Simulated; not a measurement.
**Single-point calculation of Sn$_{2}$PdS$_{4}$**

The run: single-point calculation of Sn$_{2}$PdS$_{4}$ (I4/mmm, 7 atoms in the cell). Method and program: DFT, PBE, plane waves, PAW, no spin polarisation.

The structure was made by a generator, so it may or may not be a known phase.

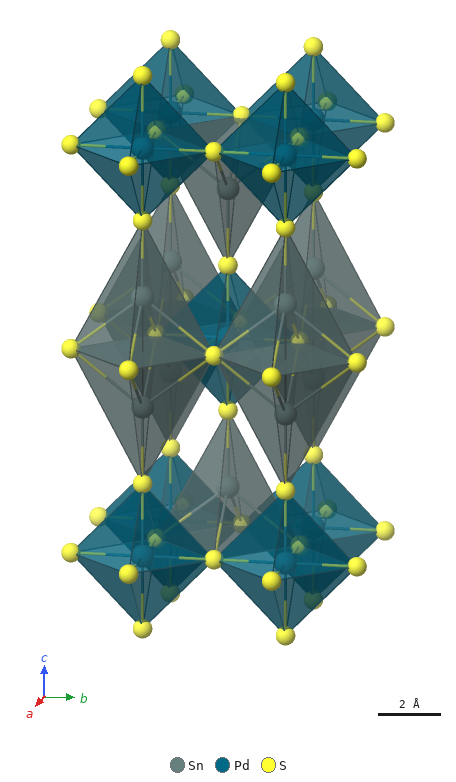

**Figure 1.** The input geometry (polyhedral view of the cell 2 times as large as that of the calculation, set on its symmetry axes, seen slightly off an axis; polyhedra are completed across the faces of the cell).

### Input file
```yaml
crystal:
  lattice:
    - [-2.3717049127, 2.3717049127, 6.8618190831]
    - [2.3717049127, -2.3717049127, 6.8618190831]
    - [2.3717049127, 2.3717049127, -6.8618190831]
  atoms:
    - { symbol: Sn, position: [0.3656724436, 0.3656724436, 0.0] }
    - { symbol: Sn, position: [0.6343275564, 0.6343275564, 0.0] }
    - { symbol: Pd, position: [0.0, 0.0, 0.0] }
    - { symbol: S, position: [0.8223611234, 0.8223611234, 0.0] }
    - { symbol: S, position: [0.0, 0.5, 0.5] }
    - { symbol: S, position: [0.5, 0.0, 0.5] }
    - { symbol: S, position: [0.1776388766, 0.1776388766, 0.0] }
basis:
  ecutwfc: "350 eV"
kpoints:
  mp_grid: { grid: [12, 12, 12] }
hamiltonian:
  xc: pbe
scf:
  occupations: { method: tetrahedron }
output:
  forces: true
  eigenvalues: true
  stress: true
```

Run on 1 thread of Arm Neoverse V2, 24 GiB of memory available, shared host.

Launch command:
```bash
dft run input.yaml --threads 1 --pin off --max-ram 2560MiB --backend cpu --events-out ev --progress --plain --runs-dir out
```

### Output
```
Warning: output.forces, output.stress, relax.cell or npt_langevin: where a Kohn–Sham band that disperses or a degenerate level is filled in part under the method tetrahedron, the forces or the stress that this run publishes need not agree with its energy (scf.occupations.method in the input reference, under Limitations); prefer a smearing scheme for the forces or the stress
Warning: basis.ecutwfc = 350 eV is below the records' recommended 420 eV, and the density's cutoff is lower with it unless basis.ecutrho_ratio is high enough to keep the records' density cutoff: compare with a run at a higher cutoff
basis.fft_grid_basis auto: the FFT boxes are laid along the combinations [[1, 0, 1], [0, 1, 1], [0, 0, 1]] of the cell's own vectors, 4.743, 4.743 and 7.638 Å long. The dense box has 30×30×48 points. Along the cell's own vectors, as sized, it would have 48×48×48, 2.56 times as many. Of the 16 symmetry operations that the crystal satisfies within crystal.symmetry.tolerance (time reversal apart; of a slab, those that keep its plane) the dense box along the cell's own vectors carries 16, and the one as laid loses 12 of those. basis.fft_grid_basis: typed keeps the cell's own vectors: state it where this run's energies or levels are differenced outside the engine with another run's, or held beside a run that keeps those vectors.
Engine: dft, aarch64-unknown-linux-gnu
Pseudopotentials: kind: paw
Pseudopotential: Sn, paw, valence charge 14, recommended cutoff 420 eV (normal), Sn.paw
Pseudopotential: Pd, paw, valence charge 18, recommended cutoff 420 eV (normal), Pd.paw
Pseudopotential: S, paw, valence charge 6, recommended cutoff 420 eV (normal), S.paw
Functional definition: PBE
  parameter kappa = 0.804
  parameter beta = 0.06672455060314922
  exchange = pbe_x(kappa = kappa, mu = beta*pi^2/3)
  correlation = pbe_c(beta = beta)
Crystal: 7 atoms, lattice volume = 154.390 Å³
Basis set: ecut = 350 eV, 2341 PW (Γ), FFT grids on a1+a3, a2+a3, a3, exchange–correlation on 60×60×96 points (8 copies of the dense FFT grid, shifted against one another)
Bands: 42, of which v1, the nominal top of the filled ones, is band 35 counted from 1 (34 counted from 0)
Symmetry: 16 space group operations
Space group: I4/mmm (ITA 139), of the structure as read, at distance tolerance 5.4e-5 Å
k-points: 163 of 1728
Non-local potential: Sn, projectors of the file, l = 0: 2, l = 1: 2, l = 2: 2, l = 3: 2
Non-local potential: Pd, projectors of the file, l = 0: 2, l = 1: 2, l = 2: 2, l = 3: 1
Non-local potential: S, projectors of the file, l = 0: 2, l = 1: 2, l = 2: 2
PAW form: soft (Blöchl's): semilocal exchange-correlation on the pseudo side does not see the compensation charge
PAW one-centre angular grid: Sn, 590 points (default); XC on 64 Gauss nodes
PAW one-centre angular grid: Pd, 590 points (default); XC on 64 Gauss nodes
PAW one-centre angular grid: S, 110 points (default); XC on 64 Gauss nodes
Initial density: superposition of atomic densities (neutral atoms: chi_scale 0, normalization atom), corrected by the library's trained network
Initial wavefunctions: pseudopotential atomic-orbital guess
Functional: x = pbe(κ = 0.804, μ = 0.2195149727645171), c = pbe(β = 0.06672455060314922)
SCF iter   1: F=—  HF=-22630.000585 eV  |F-HF|=—  |Δ(HF+E_count)|=         —  Δρ=6.01e-3  dr2=1.44e-1  ethr=1.77e-3  ⟨swp⟩=7.1  Hψ=28455  notcnv=0
preconditioner: auto → Kerker (q_TF=auto, 2.391 Å⁻¹)  [metal: no gap  n_scr=32 (ndim 8)  ℏωp=23.5 eV  f_vac=0.020]
SCF iter   2: F=—  HF=-22629.987241 eV  |F-HF|=—  |Δ(HF+E_count)|=   1.33e-2  Δρ=2.67e-3  dr2=1.93e-2  ethr=2.06e-4  ⟨swp⟩=2.0  Hψ=8862  notcnv=0  defer=228
SCF iter   3: F=—  HF=-22629.984840 eV  |F-HF|=—  |Δ(HF+E_count)|=   2.40e-3  Δρ=1.27e-3  dr2=9.67e-3  ethr=2.75e-5  ⟨swp⟩=2.0  Hψ=9670  notcnv=0  defer=274
SCF iter   4: F=—  HF=-22629.983629 eV  |F-HF|=—  |Δ(HF+E_count)|=   1.21e-3  Δρ=5.18e-4  dr2=1.76e-3  ethr=1.38e-5  ⟨swp⟩=2.0  Hψ=7330  notcnv=0  defer=274
SCF iter   5: F=—  HF=-22629.983450 eV  |F-HF|=—  |Δ(HF+E_count)|=   1.79e-4  Δρ=2.46e-4  dr2=1.74e-4  ethr=2.52e-6  ⟨swp⟩=2.1  Hψ=10232  notcnv=0  defer=274
SCF iter   6: F=—  HF=-22629.983511 eV  |F-HF|=—  |Δ(HF+E_count)|=   6.02e-5  Δρ=6.85e-5  dr2=1.05e-5  ethr=2.48e-7  ⟨swp⟩=2.1  Hψ=10528  notcnv=0  defer=274
SCF iter   7: F=—  HF=-22629.983572 eV  |F-HF|=—  |Δ(HF+E_count)|=   6.10e-5  Δρ=2.13e-5  dr2=9.43e-7  ethr=1.50e-8  ⟨swp⟩=2.8  Hψ=10688  notcnv=0  defer=274
SCF iter   8: F=-22629.983573 eV  HF=-22629.983573 eV  |F-HF|=6.54e-8  |Δ(HF+E_count)|=   1.09e-6  Δρ=4.97e-6  dr2=4.95e-8  ethr=1.43e-10  ⟨swp⟩=5.7  Hψ=32647  notcnv=0
SCF 1 converged in 8 iterations: F = -22629.983573 eV  dr2 = 4.95e-8
  greatest PAW one-centre occupation: 0.999 electrons in one spin orbital (limit 2), on the Pd atom at site 2 (counted from 0), in its partial waves of l = 0
SCF converged after 8 iterations
Stability not checked: this state was not tested for a lower state beside it, because cold or Methfessel-Paxton smearing, or corrected tetrahedra, fill the levels in a way that the test cannot read (fill_not_monotonic; see scf.lower_state_search)
Free energy (F): -22629.983573 eV
Harris-Foulkes:  -22629.983573 eV  (|F-HF|=6.54e-8)
Internal energy: -22629.983572 eV  (E = F + TS)
E sigma→0 (E₀):  -22629.983573 eV
Entropy (-TS):   -0.000001 eV (-0.000 meV/atom)
Fermi energy:    8.125458 eV
--- Per-component energies (eV) ---
  E_band       = -532.107202
  E_kinetic    = 1306.307618
  E_local      = -5856.386583  (includes V_loc(G=0)·N_el)
  E_nonlocal   = 265.751882
  E_hartree    = 2777.030643
  E_xc         = -1320.863692
  E_vxc        = -751.084365  (∫ρ·V_xc dr)
  E_paw        = -14418.504155  (= ΣΔE_a)
  E_vpaw       = -1050.754815  (= ΣTr[D̂ρ^β])
  E_aug_tail   = 0.000493  (compensation charges beyond the density's cutoff)
  E_ewald      = -5383.319778
  E_smearing   = -0.000001  (= −TS)
  E_closure    = 0.000000  (closes the sum)
  Σ components = -22629.983573   (vs F -22629.983573, Δ=0.00e0)
--- Forces (eV/Å), atoms counted from 1 ---
  atom   1  Sn    -0.00000000     0.00000000    -0.01087809
  atom   2  Sn    -0.00000000     0.00000000     0.01087809
  atom   3  Pd    -0.00000000     0.00000000     0.00000000
  atom   4  S     -0.00000000    -0.00000000    -0.00735906
  atom   5  S      0.00000000     0.00000000    -0.00000000
  atom   6  S      0.00000000     0.00000000    -0.00000000
  atom   7  S      0.00000000    -0.00000000     0.00735906
  max |Σ_I F_I| component: 3.12e-17 eV/Å
--- Stress (GPa, compression-positive) ---
       -0.000361       0.000000       0.000000
        0.000000      -0.000361      -0.000000
        0.000000       0.000000       0.035604
  P = ⅓ Tr σ = 0.0116 GPa (0.116 kbar)
--- Band table (eV; the first three rows and the last of 163) ---
  k-point 0: bands = ["-76.7924", "-42.5530", "-42.5530", "-42.4710", "-13.2074", "-13.2046", "-13.1984", "-13.1958", "-13.1957", "-13.1713", "-13.1653", "-13.1653", "-13.1569", "-13.1569", "-5.7021", "-4.0266", "-3.7495", "-3.1382", "1.0404", "2.3326", "3.6507", "3.6507", "4.1099", "4.4105", "4.4105", "4.8105", "5.8992", "6.3248", "6.4621", "6.6061", "6.6061", "6.6395", "6.6395", "7.6564", "7.7960", "7.7960", "7.9469", "10.1415", "11.5813", "11.5813", "12.2706", "12.2706"]
  k-point 1: bands = ["-76.7923", "-42.5530", "-42.5530", "-42.4710", "-13.2069", "-13.2041", "-13.1985", "-13.1959", "-13.1959", "-13.1710", "-13.1659", "-13.1655", "-13.1570", "-13.1566", "-5.6355", "-4.0440", "-3.7275", "-3.1521", "1.0438", "2.1295", "3.3697", "3.5715", "4.2633", "4.4730", "4.4942", "4.7626", "5.7399", "6.2857", "6.3206", "6.3386", "6.6953", "6.7601", "7.0297", "7.5959", "7.6652", "7.8557", "8.4004", "10.4061", "11.2608", "11.7051", "11.8070", "12.1418"]
  k-point 2: bands = ["-76.7923", "-42.5531", "-42.5531", "-42.4709", "-13.2055", "-13.2029", "-13.1990", "-13.1966", "-13.1958", "-13.1700", "-13.1674", "-13.1661", "-13.1573", "-13.1561", "-5.4417", "-4.0907", "-3.6696", "-3.1927", "1.0913", "1.6529", "3.1607", "3.3277", "3.9339", "4.2507", "4.6171", "4.7487", "5.7702", "6.2349", "6.3027", "6.3048", "6.7758", "6.9332", "7.3308", "7.3820", "7.7271", "8.3353", "8.9521", "10.6592", "10.7904", "11.6270", "11.8766", "12.0564"]
  k-point 162: bands = ["-76.7923", "-42.5529", "-42.5529", "-42.4709", "-13.2085", "-13.2035", "-13.2013", "-13.1973", "-13.1968", "-13.1688", "-13.1688", "-13.1656", "-13.1533", "-13.1533", "-5.6096", "-4.0265", "-3.9821", "-3.1702", "1.9496", "2.4023", "3.5204", "3.5204", "4.0171", "4.6033", "4.6033", "4.6914", "4.8115", "5.8987", "6.3555", "6.5590", "6.5590", "6.7104", "6.7104", "7.0211", "7.8782", "7.8782", "9.2722", "10.4445", "10.4445", "10.9099", "13.1320", "13.3610"]
```

### Summary

- outcome: converged
- space group (tolerance 0.01 Å): I4/mmm (139)
- electrons treated: 70
- free energy: −22629.9836 eV
- Fermi energy: 8.125 eV
- gap on the k-point mesh: none (metallic)
- pressure: 0.01 GPa
- largest force (length of the vector): 0.011 eV/Å
- wall time: 37 s
- peak memory: 0.74 GiB

### Notes

Settings chosen away from the usual ones: basis.ecutwfc set to 350 eV (from 420); scf.occupations.width removed; scf.occupations.method set to tetrahedron (from gaussian). These settings are looser than, or depart from, a standard set-up, so the numbers are not reference values for this system. The program warns: the cutoff is below the recommended one; forces and stress from tetrahedron occupations may miss the slope of the energy.
